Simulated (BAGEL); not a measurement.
# B3LYP/6-31G(d) (density fitting with qzvpp-jkfit, spherical functions) run of C3H2ClF (SMILES FC1(Cl)C=C1)

What is the energy change on altering one bond length of C3H2ClF at B3LYP/6-31G* (density fitting with qzvpp-jkfit, spherical functions)? 

The results are computed with BAGEL 1.2.2.

5 further runs of the same task are left out: 3 that didn't finish, 2 set aside as unsound or not needed. Runs told in other sessions of the task aren't counted.

### 1 Starting point

C3H2ClF: 7 atoms, total charge 0, spin state singlet. As SMILES, `FC1(Cl)C=C1`. The coordinates come from a GFN2-xTB relaxation.

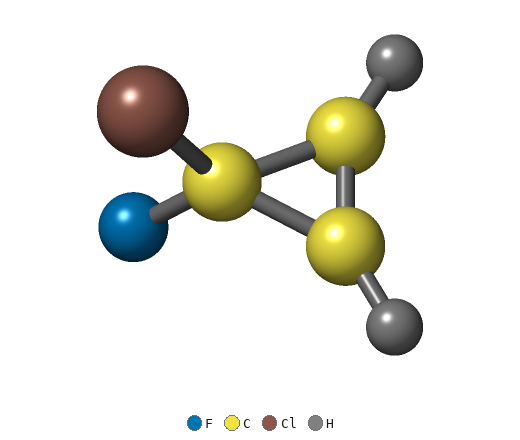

The structure, seen from a chosen angle (fluorine blue, carbon yellow, chlorine brown, hydrogen grey).

### 2 A single-point energy at B3LYP/6-31G(d) (density fitting with qzvpp-jkfit, spherical functions)

Contents of dft.json:

```json
{ "bagel": [

{
  "title": "molecule",
  "basis": "6-31gs.json",
  "df_basis": "qzvpp-jkfit",
  "angstrom": true,
  "geometry": [
    { "atom": "F", "xyz": [   -0.397780,   -1.782630,    0.122830 ] },
    { "atom": "C", "xyz": [    0.191400,   -0.556210,    0.254870 ] },
    { "atom": "Cl", "xyz": [    1.625950,   -0.719060,    1.274930 ] },
    { "atom": "C", "xyz": [   -0.629560,    0.664080,    0.230480 ] },
    { "atom": "C", "xyz": [    0.101430,    0.427680,   -0.835110 ] },
    { "atom": "H", "xyz": [   -1.326680,    1.267200,    0.758710 ] },
    { "atom": "H", "xyz": [    0.435240,    0.698940,   -1.806710 ] }
  ]
},
{
  "title": "ks",
  "xc_func": "b3lyp"
},
{
  "title": "print",
  "file": "orbitals.molden",
  "orbitals": true
}

]}
```

The basis set 6-31G* is read from a file made from the Basis Set Exchange's data (not shown).

On the command line:

```sh
$ BAGEL_NUM_THREADS=1 BAGEL dft.json > dft.out
```

Standard output:

```text
* using 1 threads per process

  ===============================================================
  ===============================================================

  *** Geometry ***

  { "atom" : "F", "xyz" : [     -0.751695,     -3.368682,      0.232115 ] },
  { "atom" : "C", "xyz" : [      0.361694,     -1.051085,      0.481634 ] },
  { "atom" : "Cl", "xyz" : [      3.072600,     -1.358826,      2.409269 ] },
  { "atom" : "C", "xyz" : [     -1.189696,      1.254929,      0.435544 ] },
  { "atom" : "C", "xyz" : [      0.191675,      0.808198,     -1.578129 ] },
  { "atom" : "H", "xyz" : [     -2.507062,      2.394661,      1.433754 ] },
  { "atom" : "H", "xyz" : [      0.822484,      1.320805,     -3.414187 ] },

  Number of auxiliary basis functions:      466

  Since a DF basis is specified, we compute 2- and 3-index integrals:
    o Being stored without compression. Storage requirement is 0.023 GB

  Number of basis functions:       78
  Number of electrons      :       46

    * METHOD: MOLECULE                             0.22

  *** Kohn-Sham DFT ***

    * Removing 13224 points whose weight is below 1.00e-10
    * Grid points: 91118

  === Nuclear Repulsion ===
   204.1053523775

       - DIIS with orbital gradients will be used.

  === KS iteration (b3lyp / 6-31gs.json) ===
      0       -640.12547595          0.14680933           0.30
      1       -590.30520817          0.19272350           0.29
      2       -625.76393948          0.16430371           0.29
      3       -670.70395219          0.11040802           0.30
      4       -674.55570555          0.04069061           0.30
      5       -675.12200042          0.02629352           0.30
      6       -675.42509245          0.00576381           0.30
      7       -675.44163153          0.00377463           0.30
      8       -675.44730131          0.00109888           0.30
      9       -675.44786940          0.00015641           0.30
     10       -675.44788039          0.00002301           0.30
     11       -675.44788066          0.00001292           0.30
     12       -675.44788076          0.00000732           0.30
     13       -675.44788078          0.00000176           0.30
     14       -675.44788078          0.00000062           0.30
     15       -675.44788078          0.00000028           0.30
     16       -675.44788078          0.00000007           0.30
     17       -675.44788078          0.00000003           0.30
     18       -675.44788078          0.00000000           0.30
    * SCF iteration converged.

    * Permanent dipole moment:
           (    0.432937,    -0.907263,     0.498344) a.u.

    * METHOD: KS                                   6.10

    * METHOD: PRINT                                0.02

  ===============================================================
```

Run time: 6.6 s. Hardware: 1 thread of Arm Neoverse V1, shared host; peak memory 0.36 GiB.

### 3 The distorted shape at the same level

Contents of input.json:

```json
{ "bagel": [

{
  "title": "molecule",
  "basis": "6-31gs.json",
  "df_basis": "qzvpp-jkfit",
  "angstrom": true,
  "geometry": [
    { "atom": "F", "xyz": [   -0.798347,   -2.108138,    1.288736 ] },
    { "atom": "C", "xyz": [   -0.209167,   -0.881718,    1.420776 ] },
    { "atom": "Cl", "xyz": [    1.225383,   -1.044568,    2.440836 ] },
    { "atom": "C", "xyz": [   -1.030127,    0.338572,    1.396386 ] },
    { "atom": "C", "xyz": [   -0.299137,    0.102172,    0.330796 ] },
    { "atom": "H", "xyz": [   -1.727247,    0.941692,    1.924616 ] },
    { "atom": "H", "xyz": [    0.435240,    0.698940,   -1.806710 ] }
  ]
},
{ "title": "ks", "xc_func": "b3lyp" },
{ "title": "print", "file": "orbitals.molden", "orbitals": true }

]}
```

The basis set 6-31G* is read from a file made from the Basis Set Exchange's data (not shown).

On the command line:

```sh
$ BAGEL_NUM_THREADS=1 BAGEL input.json > input.out
```

Standard output:

```text
* using 1 threads per process

  ===============================================================
  ===============================================================

  *** Geometry ***

  { "atom" : "F", "xyz" : [     -1.508657,     -3.983803,      2.435358 ] },
  { "atom" : "C", "xyz" : [     -0.395268,     -1.666206,      2.684878 ] },
  { "atom" : "Cl", "xyz" : [      2.315638,     -1.973947,      4.612512 ] },
  { "atom" : "C", "xyz" : [     -1.946658,      0.639808,      2.638787 ] },
  { "atom" : "C", "xyz" : [     -0.565287,      0.193077,      0.625114 ] },
  { "atom" : "H", "xyz" : [     -3.264024,      1.779540,      3.636997 ] },
  { "atom" : "H", "xyz" : [      0.822484,      1.320805,     -3.414187 ] },

  Number of auxiliary basis functions:      466

  Since a DF basis is specified, we compute 2- and 3-index integrals:
    o Being stored without compression. Storage requirement is 0.023 GB

  Number of basis functions:       78
  Number of electrons      :       46

    * METHOD: MOLECULE                             0.22

  *** Kohn-Sham DFT ***

    * Removing 12268 points whose weight is below 1.00e-10
    * Grid points: 92074

  === Nuclear Repulsion ===
   200.5643336578

       - DIIS with orbital gradients will be used.

  === KS iteration (b3lyp / 6-31gs.json) ===
      0       -640.77253154          0.14801383           0.30
      1       -591.79069201          0.19073141           0.28
      2       -626.94880169          0.16354171           0.28
      3       -670.10490469          0.10759266           0.28
      4       -673.75749155          0.05166681           0.28
      5       -674.12328006          0.04492580           0.28
      6       -674.96193233          0.02038913           0.28
      7       -675.12186824          0.01385431           0.28
      8       -675.19658293          0.00937941           0.28
      9       -675.25964348          0.00387790           0.28
     10       -675.26990535          0.00178004           0.28
     11       -675.27135935          0.00045167           0.28
     12       -675.27144964          0.00015111           0.28
     13       -675.27145600          0.00010060           0.28
     14       -675.27145988          0.00003587           0.28
     15       -675.27145627          0.00007163           0.28
     16       -675.27146068          0.00001436           0.28
     17       -675.27146080          0.00000230           0.28
     18       -675.27146081          0.00000083           0.28
     19       -675.27146081          0.00000034           0.28
     20       -675.27146081          0.00000016           0.28
     21       -675.27146081          0.00000010           0.28
     22       -675.27146081          0.00000005           0.28
     23       -675.27146081          0.00000004           0.28
     24       -675.27146081          0.00000001           0.28
    * SCF iteration converged.

    * Permanent dipole moment:
           (    0.481023,    -0.665246,    -0.071804) a.u.

    * METHOD: KS                                   7.41

    * METHOD: PRINT                                0.02

  ===============================================================
```

Run time: 7.8 s. Hardware: 1 thread of Arm Neoverse V1, shared host; peak memory 0.36 GiB.

### 4 Summary of results

Level: B3LYP/6-31G* (density fitting with qzvpp-jkfit, spherical functions).

| quantity | value |
| --- | --- |
| first shape: total energy | -675.44788 Eh |
| first shape: dipole moment | 2.85 D |
| first shape: HOMO energy | -7.63 eV |
| first shape: LUMO energy | -0.61 eV |
| first shape: HOMO–LUMO gap | 7.02 eV |
| distorted shape: total energy | -675.27146 Eh |
| distorted shape: dipole moment | 2.09 D |
| distorted shape: HOMO energy | -7.42 eV |
| distorted shape: LUMO energy | -4.25 eV |
| distorted shape: HOMO–LUMO gap | 3.17 eV |
| energy change with the C5–H7 bond stretched from 1.063 to 2.338 Å | 4.801 eV |

One bond (distorted shape) is far stretched, which a spin-restricted single reference describes badly; a broken-symmetry solution may lie lower. With the C5–H7 bond stretched from 1.063 to 2.338 Å the energy rises by 4.80 eV (463 kJ/mol). The first shape isn't relaxed at this level, so the change isn't measured from a minimum. A restricted reference can't describe the breaking bond well at this length.
